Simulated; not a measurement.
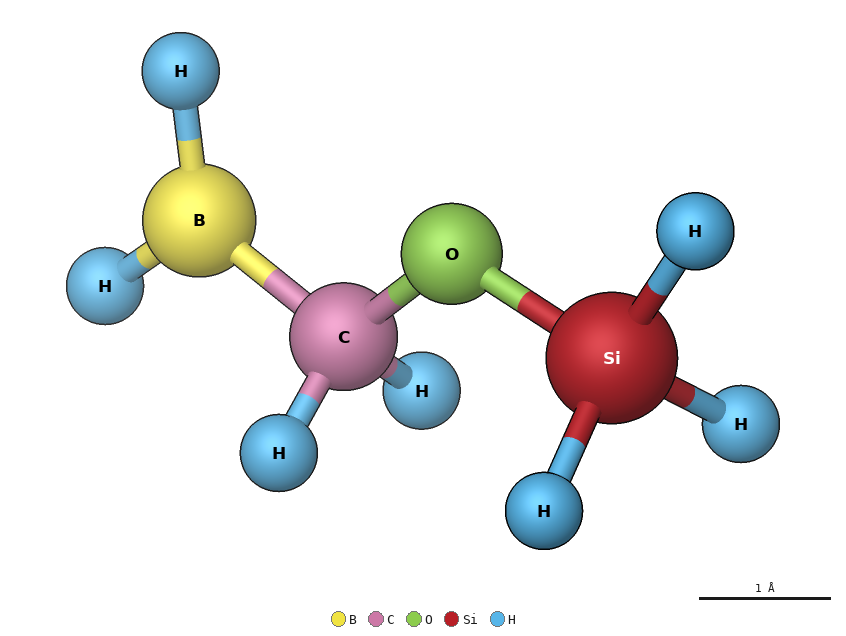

The structure as it stands in the input.

Input:

```yaml
crystal:
  periodic: [false, false, false]
  atoms:
    - {symbol: B, position_ang: [-0.998011, 1.877448, -0.286500]}
    - {symbol: C, position_ang: [-0.120384, 0.611724, -0.435345]}
    - {symbol: O, position_ang: [-0.189461, -0.305374, 0.639130]}
    - {symbol: Si, position_ang: [0.681063, -1.699227, 0.646046]}
    - {symbol: H, position_ang: [-0.965461, 2.677740, -1.176225]}
    - {symbol: H, position_ang: [-1.686259, 2.064304, 0.670733]}
    - {symbol: H, position_ang: [-0.397885, 0.127405, -1.390564]}
    - {symbol: H, position_ang: [0.919776, 0.947671, -0.605921]}
    - {symbol: H, position_ang: [0.360724, -2.394028, 1.913542]}
    - {symbol: H, position_ang: [2.141279, -1.410544, 0.566259]}
    - {symbol: H, position_ang: [0.320120, -2.554019, -0.520553]}
basis:
  gaussian: {orbitals: def2-SVP}
hamiltonian: {xc: {name: r2SCAN}, dispersion: d3bjatm}
md: {timestep: 2 fs, n_steps: 30, ensemble: nvt_langevin, temperature: 1500, initial_velocities: maxwell_boltzmann, friction: 0.01, seed: 269}
```

Command:

```sh
dft run in.yaml --threads 2 --pin off --events-out ev --progress --plain --max-ram 4352MiB
```

Output (its end):

```
mean field -11742.15904747 eV, -431.5163858732 hartree, gradient 8.3e-6 eV, S^2 0.000000; 1 other end points of the search recorded, 0 dependent functions left out
the calculation of the forces begins
reference -11742.15905894 eV, -431.5163862946 hartree; 20, 20 occupied and 75, 75 virtual orbitals, 1057 factors
md step    30: t =    60.00 fs  T =  1070.6 K  F+E_penalty+E_count = -11742.21231637 eV  E_kin = 1.522227 eV  (27 SCF iters, 5 dispersion substeps)
Total energy: -11742.21232784 eV, -431.5183438907 hartree
Atom 0 at    -1.225118     1.638428    -0.535709 Å, force     1.373138    -0.616937    -0.057418 eV/Å
Atom 1 at    -0.069298     0.578485    -0.457216 Å, force    -3.232792    -3.389060    -1.513085 eV/Å
Atom 2 at    -0.386156    -0.665684     0.301088 Å, force     0.812988     0.484943     0.417097 eV/Å
Atom 3 at     0.878697    -1.458083     1.151968 Å, force     0.409935    -0.918621    -1.404631 eV/Å
Atom 4 at    -0.961835     2.770991    -0.891432 Å, force    -0.281543    -0.297999    -0.206400 eV/Å
Atom 5 at    -2.165051     1.262834     0.041549 Å, force    -1.207649     0.200738     0.344509 eV/Å
Atom 6 at     0.538682     0.269466    -1.303505 Å, force     0.086195     0.249398    -0.772701 eV/Å
Atom 7 at     0.548350     1.115531     0.112575 Å, force     3.385544     2.782300     2.926250 eV/Å
Atom 8 at     0.658695    -1.983466     2.567976 Å, force    -0.311237     0.737056    -0.408117 eV/Å
Atom 9 at     2.143080    -0.531602     1.079288 Å, force    -0.876396    -0.652341     0.176691 eV/Å
Atom 10 at     1.178920    -2.855872     0.419248 Å, force    -0.158183     1.420523     0.497806 eV/Å
Dipole moment:     0.175199     0.277205    -0.066320 e Å
```

Self-consistency was reached.

The run behind this (11 atoms in its input) took 52 s (wall time) on 2 threads of Intel Xeon Platinum 8488C. The host was shared with other jobs. The program was a development build.
